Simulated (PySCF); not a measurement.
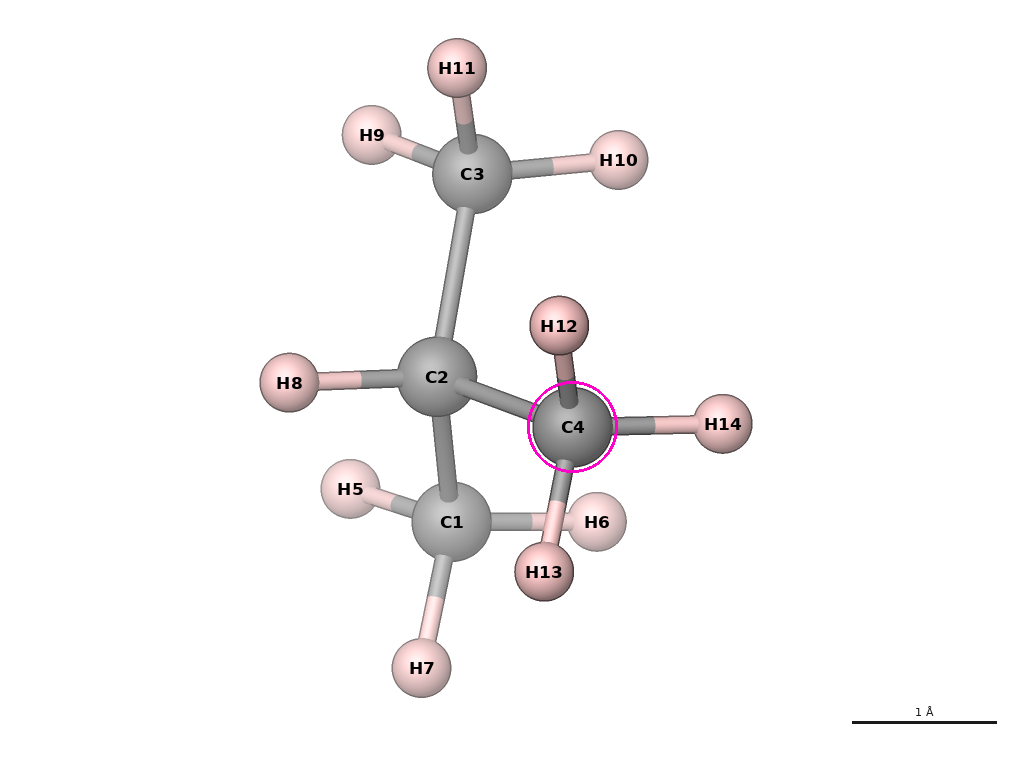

Orthographic view. Atoms fade into the background with distance from the viewer. Computed geometry: PBE0-D3(BJ)/def2-SVP optimisation. No frequency run is at hand to confirm it as a minimum.

Question: Name the neighbours of the circled atom.

Answer: The circled atom is C4; it is bonded to C2, H12, H13, H14.

Question: Of C3 and H9, which is nearer the viewer?

Answer: C3; the bond to H9 points away from the viewer, so it looks shorter than its 1.10 Å.

Question: What is the shortest path along bonds from the circled atom to H11?

Answer: C4–C2–C3–H11, 3 bonds; through space the two are 2.77 Å apart.

Run time: the PBE0-D3(BJ)/def2-SVP geometry optimisation behind this (14 atoms in its input) took 35 s of wall time on one thread (processor not recorded).
